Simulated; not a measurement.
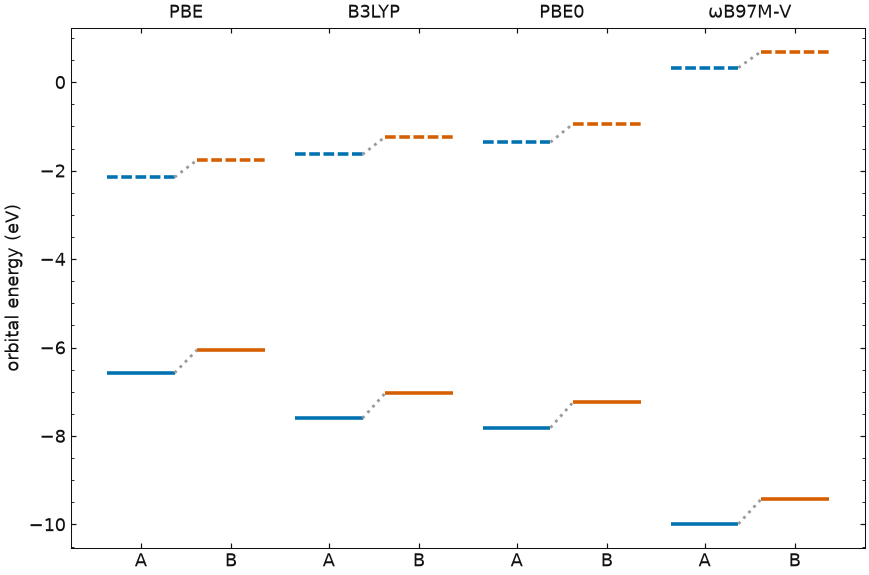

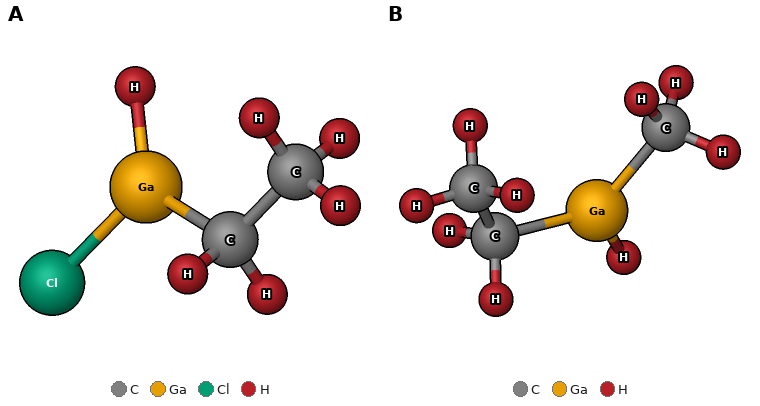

One change: A, C₂H₆ClGa (SMILES C[CH2][GaH][Cl]), becomes B, C₃H₉Ga (SMILES C[CH2][GaH][CH3]). Cl on Ga is replaced by CH₃. HOMO (solid) and LUMO (dashed) computed in def2-TZVPP at PBE0-D4/def2-TZVP geometries, both minima by their frequencies, gas phase. Empty levels above zero depend strongly on the basis.

Q: What does the change do to HOMO and LUMO?

A: PBE: the HOMO rises by 0.52 eV, the LUMO rises by 0.39 eV, and the separation goes from 4.43 to 4.29 eV. B3LYP: the HOMO rises by 0.57 eV, the LUMO rises by 0.40 eV, and the separation goes from 5.97 to 5.80 eV. PBE0: the HOMO rises by 0.58 eV, the LUMO rises by 0.41 eV, and the separation goes from 6.46 to 6.30 eV. ωB97M-V: the HOMO rises by 0.55 eV, the LUMO rises by 0.36 eV, and the separation goes from 10.32 to 10.13 eV.

Q: Do the functionals agree on the effect?

A: They agree on the direction for both levels; the HOMO shift lies between 0.52 and 0.58 eV and the LUMO shift between 0.36 and 0.41 eV, while the separations themselves differ by up to 5.9 eV between functionals.

Caveats: one conformer of each flexible molecule.
